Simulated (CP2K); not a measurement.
# C2H5N (aziridine): PBE/def2-SVPD

What is the vertical ionisation energy of C2H5N (aziridine) at PBE/def2-SVPD? 

The results are computed with CP2K 2026.2.

1 further run of the same task is left out (set aside as unsound or not needed).

### Step 1. The structure to begin with

C2H5N has 8 atoms, charge 0, and is taken as a singlet. SMILES: `C1CN1`. The coordinates come from a PBE0-D4/def2-TZVP relaxation.

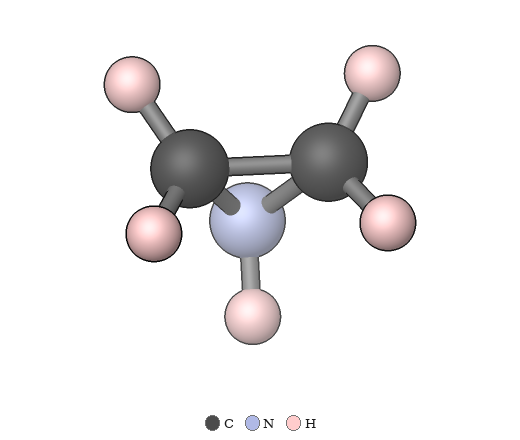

The structure, seen from a chosen angle (carbon dark grey, nitrogen light blue, hydrogen pink).

### Step 2. The energy at PBE/def2-SVPD

molecule.xyz

```xyz
8

C     -0.441950     0.372860    -0.526630
C      0.701820     0.041300     0.342680
N     -0.646410    -0.379240     0.705850
H     -0.523890    -0.146250    -1.476300
H     -0.850360     1.377350    -0.521460
H      1.130680     0.803020     0.984310
H      1.406100    -0.705720    -0.009460
H     -0.775990    -1.363310     0.501020
```

molecule.inp

```
&GLOBAL
    PROJECT molecule
    RUN_TYPE ENERGY
    PRINT_LEVEL MEDIUM
&END GLOBAL

&FORCE_EVAL
    METHOD QUICKSTEP
    &DFT
        BASIS_SET_FILE_NAME ./def2_svpd.basis
        POTENTIAL_FILE_NAME POTENTIAL
        &QS
            METHOD GAPW
            EPS_DEFAULT 1.0E-10
        &END QS
        # plane-wave cutoff in Ry
        &MGRID
            CUTOFF 280
            REL_CUTOFF 50
            NGRIDS 4
        &END MGRID
        # isolated system
        &POISSON
            PERIODIC NONE
            POISSON_SOLVER MULTIPOLE
        &END POISSON
        &SCF
            SCF_GUESS ATOMIC
            EPS_SCF 1.0E-07
            MAX_SCF 80
            ADDED_MOS 5
            &DIAGONALIZATION
                ALGORITHM STANDARD
            &END DIAGONALIZATION
            &MIXING
                METHOD DIRECT_P_MIXING
                ALPHA 0.4
            &END MIXING
        &END SCF
        &XC
            &XC_FUNCTIONAL
                &GGA_X_PBE
                &END GGA_X_PBE
                &GGA_C_PBE
                &END GGA_C_PBE
            &END XC_FUNCTIONAL
        &END XC
        # extra output
        &PRINT
            &MOMENTS
                PERIODIC F
                REFERENCE COM
                MAX_MOMENT 1
            &END MOMENTS
            &MO ON
                ENERGIES T
                OCCUPATION_NUMBERS T
                NDIGITS 6
                &EACH
                    QS_SCF 0
                &END EACH
                ADD_LAST NUMERIC
            &END MO
            &LOWDIN ON
            &END LOWDIN
            &HIRSHFELD OFF
            &END HIRSHFELD
        &END PRINT
    &END DFT
    # atoms, cell and kinds
    &SUBSYS
        &CELL
            ABC 10.9 11.3 11.1
            PERIODIC NONE
        &END CELL
        &TOPOLOGY
            COORD_FILE_NAME molecule.xyz
            COORD_FILE_FORMAT XYZ
            &CENTER_COORDINATES
            &END CENTER_COORDINATES
        &END TOPOLOGY
        &KIND C
            BASIS_SET def2-SVPD
            POTENTIAL ALL
            LEBEDEV_GRID 194
            RADIAL_GRID 100
        &END KIND
        &KIND N
            BASIS_SET def2-SVPD
            POTENTIAL ALL
            LEBEDEV_GRID 194
            RADIAL_GRID 100
        &END KIND
        &KIND H
            BASIS_SET def2-SVPD
            POTENTIAL ALL
            LEBEDEV_GRID 194
            RADIAL_GRID 100
        &END KIND
    &END SUBSYS
&END FORCE_EVAL
```

On the command line:

```bash
$ OMP_NUM_THREADS=1 cp2k.psmp molecule.inp > molecule.out
```

Standard output:

```text
CP2K| version string:                                       CP2K version 2026.2
[...]
 GLOBAL| Method name                                                        CP2K
[...]
 GLOBAL| Run type                                                         ENERGY
[...]
 DFT| Spin restricted Kohn-Sham (RKS) calculation                            RKS
 DFT| Multiplicity                                                             1
[...]
 DFT| Charge                                                                   0
[...]
 FUNCTIONAL| GGA_X_PBE:
[...]
 FUNCTIONAL| GGA_C_PBE:
[...]
 QS| Method:                                                                GAPW
[...]
 QS| Density cutoff [a.u.]:                                                140.0
[...]
 QS| Relative density cutoff [a.u.]:                                        25.0
[...]
                             - Atoms:                                          8
[...]
                             - Spherical basis functions:                    100
[...]
 Number of electrons:                                                         24
[...]
     1 P_Mix/Diag. 0.40E+00    1.3     0.64240417      -134.1982994740 -1.34E+02
[...]
    16 DIIS/Diag.  0.25E-07    1.3     0.00000004      -133.6598981389 -1.71E-13
  *** SCF run converged in    16 steps ***
[...]
  Overlap energy of the core charge distribution:               0.00000444100829
  Self energy of the core charge distribution:               -113.07743977563398
  Core Hamiltonian energy:                                    -19.30086541615013
  Hartree energy:                                              43.05536499881609
  Exchange-correlation energy:                                 -8.42482546344518
[...]
                     Mulliken Population Analysis
 #  Atom  Element  Kind  Atomic population                           Net charge
       1     C        1          5.348539                              0.651461
       2     C        1          5.348576                              0.651424
       3     N        2          7.367658                             -0.367658
       4     H        3          1.186566                             -0.186566
       5     H        3          1.264176                             -0.264176
       6     H        3          1.264194                             -0.264194
       7     H        3          1.186537                             -0.186537
       8     H        3          1.033755                             -0.033755
 # Total charge                             24.000000                 -0.000000
[...]
  Dipole moment [Debye]
    X=  0.7798335E+00 Y= -0.6296490E+00 Z= -0.1266237E+01  Total=      1.6149159
 ENERGY| Total FORCE_EVAL ( QS ) energy [hartree]           -133.659898138908176
[...]
```

It took 23 s on 1 thread of Arm Neoverse V1, shared host; peak memory 0.78 GiB.

### Step 3. The doublet cation at the same level

molecule.inp

```
&GLOBAL
  PROJECT molecule
  RUN_TYPE ENERGY
  PRINT_LEVEL MEDIUM
&END

&FORCE_EVAL
  METHOD QS
  &DFT
    BASIS_SET_FILE_NAME ./def2_svpd.basis
    POTENTIAL_FILE_NAME POTENTIAL
    CHARGE 1
    MULTIPLICITY 2
    UNRESTRICTED_KOHN_SHAM T
    &QS
      METHOD GAPW
      EPS_DEFAULT 1.0E-10
    &END
    &MGRID
      CUTOFF 280
      REL_CUTOFF 50
      NGRIDS 4
    &END
    &POISSON
      PERIODIC NONE
      POISSON_SOLVER MULTIPOLE
    &END
    &SCF
      SCF_GUESS ATOMIC
      EPS_SCF 1.0E-06
      MAX_SCF 50
      &OT
        MINIMIZER CG
        PRECONDITIONER FULL_ALL
      &END
      &OUTER_SCF
        EPS_SCF 1.0E-06
        MAX_SCF 8
      &END
    &END
    &XC
      &XC_FUNCTIONAL
        &GGA_X_PBE
        &END
        &GGA_C_PBE
        &END
      &END
    &END
    &PRINT
      &MOMENTS
        PERIODIC F
        REFERENCE COM
        MAX_MOMENT 1
      &END
      &MO_CUBES
        NLUMO 1
        NHOMO -1
        WRITE_CUBE F
      &END
      &LOWDIN ON
      &END
      &HIRSHFELD OFF
      &END
    &END
  &END
  &SUBSYS
    &CELL
      ABC 10.9 11.3 11.1
      PERIODIC NONE
    &END
    &COORD
      C     -0.441950     0.372860    -0.526630
      C      0.701820     0.041300     0.342680
      N     -0.646410    -0.379240     0.705850
      H     -0.523890    -0.146250    -1.476300
      H     -0.850360     1.377350    -0.521460
      H      1.130680     0.803020     0.984310
      H      1.406100    -0.705720    -0.009460
      H     -0.775990    -1.363310     0.501020
    &END
    &TOPOLOGY
      &CENTER_COORDINATES
      &END
    &END
    &KIND C
      BASIS_SET def2-SVPD
      POTENTIAL ALL
      LEBEDEV_GRID 194
      RADIAL_GRID 100
    &END
    &KIND N
      BASIS_SET def2-SVPD
      POTENTIAL ALL
      LEBEDEV_GRID 194
      RADIAL_GRID 100
    &END
    &KIND H
      BASIS_SET def2-SVPD
      POTENTIAL ALL
      LEBEDEV_GRID 194
      RADIAL_GRID 100
    &END
  &END
&END
```

On the command line:

```bash
$ OMP_NUM_THREADS=1 cp2k.psmp -i molecule.inp > molecule.out 2>&1
```

Standard output:

```text
CP2K| version string:                                       CP2K version 2026.2
[...]
 GLOBAL| Method name                                                        CP2K
[...]
 GLOBAL| Run type                                                         ENERGY
[...]
 DFT| Spin unrestricted (spin-polarized) Kohn-Sham calculation               UKS
 DFT| Multiplicity                                                             2
[...]
 DFT| Charge                                                                   1
[...]
 FUNCTIONAL| GGA_X_PBE:
[...]
 FUNCTIONAL| GGA_C_PBE:
[...]
 QS| Method:                                                                GAPW
[...]
 QS| Density cutoff [a.u.]:                                                140.0
[...]
 QS| Relative density cutoff [a.u.]:                                        25.0
[...]
                             - Atoms:                                          8
[...]
                             - Spherical basis functions:                    100
[...]
 Number of electrons:                                                         12
[...]
     1 OT CG       0.15E+00    2.3     0.10528527      -127.2187267804 -1.27E+02
[...]
    32 OT CG       0.57E+00    2.7     0.00000093      -133.3035563718 -1.28E-09
  *** SCF run converged in    32 steps ***
[...]
  Overlap energy of the core charge distribution:               0.00000444100829
  Self energy of the core charge distribution:               -113.07743977563398
  Core Hamiltonian energy:                                    -19.63481996737154
  Hartree energy:                                              43.41741904693630
  Exchange-correlation energy:                                 -8.09938275029188
[...]
                     Mulliken Population Analysis
 #  Atom  Element  Kind  Atomic population (alpha,beta) Net charge  Spin moment
       1     C        1         2.709412     2.608712     0.681876     0.100700
       2     C        1         2.709414     2.608739     0.681848     0.100675
       3     N        2         3.848820     3.148334     0.002846     0.700486
       4     H        3         0.531912     0.538018    -0.069930    -0.006106
       5     H        3         0.597538     0.544465    -0.142003     0.053073
       6     H        3         0.597614     0.544550    -0.142164     0.053064
       7     H        3         0.531980     0.538098    -0.070079    -0.006118
       8     H        3         0.473309     0.469084     0.057607     0.004225
 # Total charge and spin       12.000000    11.000000     1.000000     1.000000
[...]
  Dipole moment [Debye]
    X=  0.2854604E+00 Y= -0.7894298E+00 Z= -0.6752834E+00  Total=      1.0773554
[...]
 WARNING : did not converge in ot_eigensolver
 number of iterations          299  exceeded maximum
 current gradient / target gradient   1.0443562564738439E-004  /    1.0000000000000001E-005
[...]
 WARNING : did not converge in ot_eigensolver
 number of iterations          299  exceeded maximum
 current gradient / target gradient   4.9154217589823571E-005  /    1.0000000000000001E-005
[...]
 HOMO - LUMO gap [eV] :    2.094331
 ENERGY| Total FORCE_EVAL ( QS ) energy [hartree]           -133.303556371830922
[...]
```

Wall time 2.1 min (1 thread of Arm Neoverse V1, shared host); peak memory 0.95 GiB.

### Step 4. What came out

At PBE/def2-SVPD:

| quantity | value |
| --- | --- |
| singlet C2H5N: total energy | -133.65990 Eh |
| singlet C2H5N: dipole moment | 1.61 D |
| singlet C2H5N: HOMO energy | -5.78 eV |
| singlet C2H5N: LUMO energy | 0.19 eV |
| singlet C2H5N: HOMO–LUMO gap | 5.97 eV |
| doublet cation: total energy | -133.30356 Eh |
| doublet cation: HOMO energy (highest over α and β) | -15.21 eV |
| doublet cation: LUMO energy (lowest over α and β) | -13.56 eV |
| doublet cation: ⟨S²⟩ | 0.752 |
| vertical ionisation energy (to the doublet cation) | 9.697 eV |

What this shows: Removing an electron at fixed nuclei costs 9.70 eV (936 kJ/mol). −ε(HOMO) before ionisation, 5.78 eV, is 3.92 eV below this ionisation energy.
